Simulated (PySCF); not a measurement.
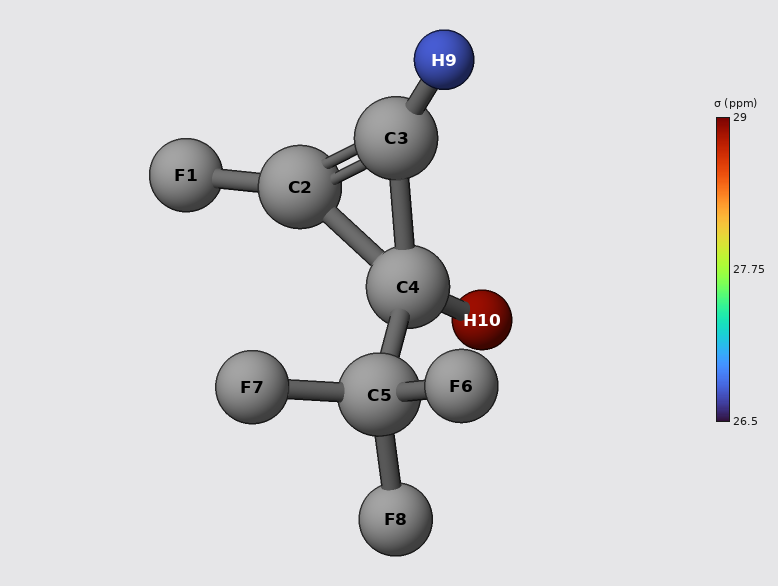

Atoms are coloured by their isotropic NMR shieldings (H only, the others grey). Geometry: an image of a reaction path computed with GFN2-xTB, not a minimum. Method: GIAO PBE0/pcSseg-1 NMR shielding, non-relativistic, gas phase (PySCF 2.14.0).

List the isotropic NMR shieldings of the H atoms.

```json
{"atom": "H9", "σ (ppm)": "26.75"}
{"atom": "H10", "σ (ppm)": "28.91"}
```

The PBE0/pcSseg-1 NMR shielding run behind this (10 atoms in its input) took 34 s of wall time on one thread (processor not recorded).
